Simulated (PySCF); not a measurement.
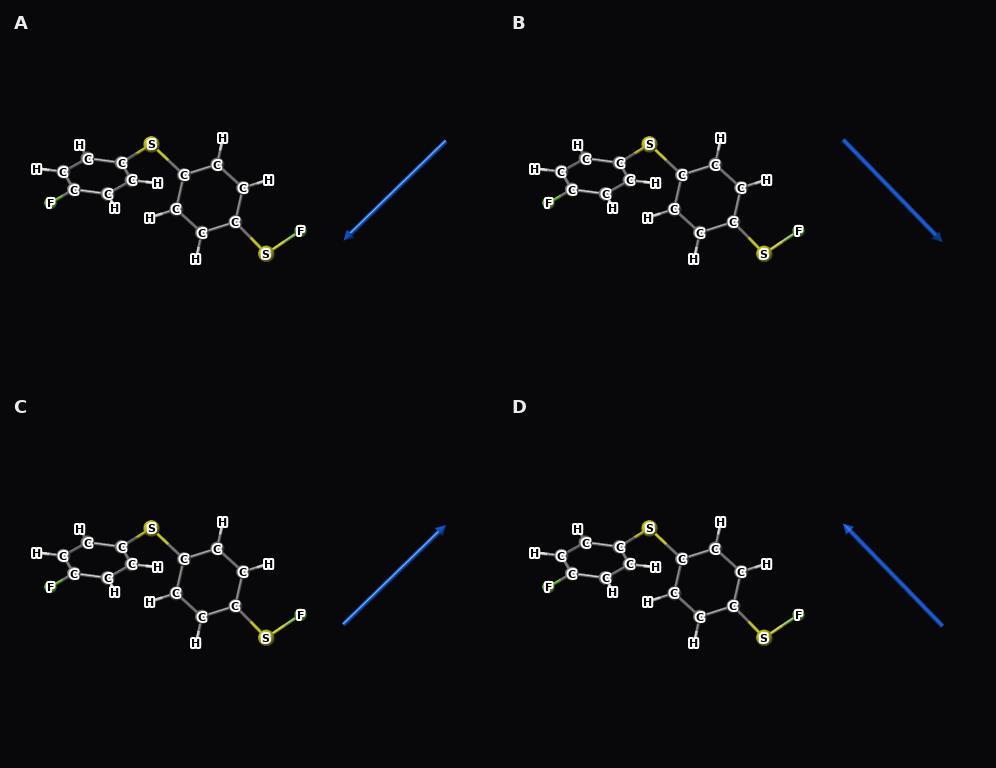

The same molecule four times, each with an arrow. The computed structure is the end point of a GFN2-xTB optimisation. No frequency run is at hand to confirm it as a minimum. Level of theory: PBE/6-31G*, gas phase (PySCF 2.14.0).

### Which arrow points along the dipole moment, from the negative to the positive end?

A. The dipole moment is 0.86 D.

Cost: the TDDFT PBE/6-31G* run behind this (24 atoms in its input) took 37 s (wall time) on one thread of Arm Neoverse N1, with a peak memory of 0.53 GiB. The host was shared with other jobs.
